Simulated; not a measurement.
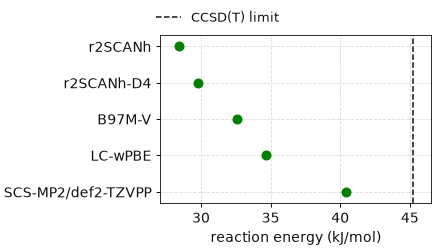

Electronic reaction energy of C₂H₂ClF₂I (FC(F)C(Cl)I) + H₂O (O) → CH₂ClIO (OC(Cl)I) + CH₂F₂ (FCF) (SMILES in brackets) at several levels (functionals in def2-TZVPP unless a basis is named), isolated molecules at PBE0-D4 triple-zeta geometries, minima by their frequencies, no zero-point or thermal terms. The line is frozen-core CCSD(T) at the basis limit (MP2 extrapolated from triple and quadruple zeta, plus CCSD(T) less MP2 in a smaller set). No dispersion term is added to r2SCANh and LC-wPBE. The distance of SCS-MP2/def2-TZVPP to the limit includes basis error. Core potentials past Kr.

### What do zero-point energy and temperature add?

Zero-point change 7.7 kJ/mol; at 298.15 K and 1 bar the CCSD(T) limit plus thermal terms gives an enthalpy of reaction of 49.3 and a free energy of 44.4 kJ/mol (harmonic PBE0-D4 modes, ideal gas).

### Give the values.

```
             level  kJ/mol  less CCSD(T) limit
           r2SCANh    28.4               −16.8
        r2SCANh-D4    29.8               −15.4
            B97M-V    32.6               −12.6
           LC-wPBE    34.7               −10.5
SCS-MP2/def2-TZVPP    40.4                −4.8
     CCSD(T) limit    45.2                 0.0
```

Caveats: outer-core shells are correlated without core-valence functions, which makes the correlated values less sure; spin-orbit coupling is left out, and with I it can shift these values; one conformer of each flexible molecule.
